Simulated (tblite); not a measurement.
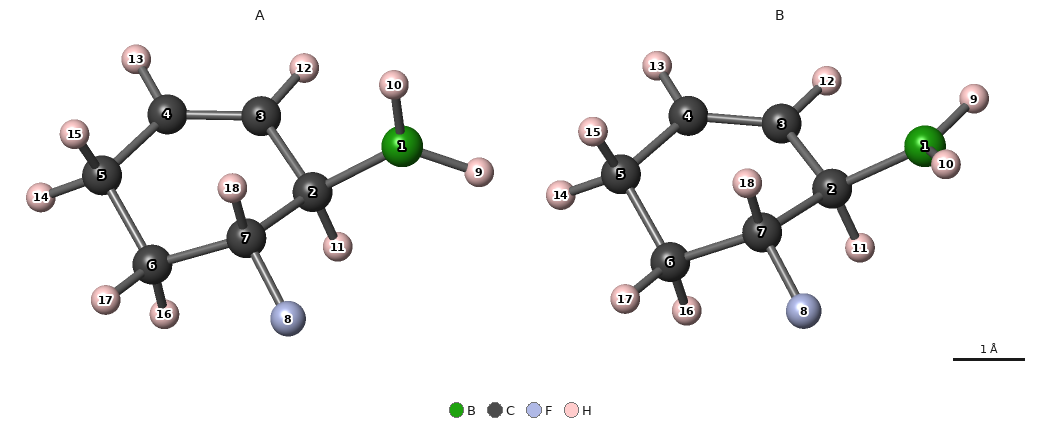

Two geometries of C6H10BF, drawn at one scale. One is the start of a relaxation, the other its converged end. The picture is a ball-and-stick view, seen from a free direction.

The calculation used tblite 0.8.0, GFN2-xTB geometry optimisation, gas phase. 

Which geometry has the lower energy?

Answer. Structure B is the relaxed one. The largest move after the best rigid fit is that of H10, 1.25 Å. Largest moves by element: H 1.25 Å, F 0.16 Å, C 0.12 Å, B 0.04 Å. Near-neighbour distances that change, for instance: C5–H14 1.119 → 1.092 Å, C2–C3 1.531 → 1.504 Å, B1–H10 1.189 → 1.166 Å, C7–H18 1.116 → 1.097 Å. Among the angles between lasting bonds that change: B1–C2–H11 108.2° → 102.2°, B1–C2–C3 109.4° → 114.8°, B1–C2–C7 110.7° → 115.4°. Groups turn about B1–C2 by about 75°. After 144 geometry steps the energy has fallen by 0.173 eV. The run took 1.4 s on 1 thread of Arm Neoverse N1, on a shared host.
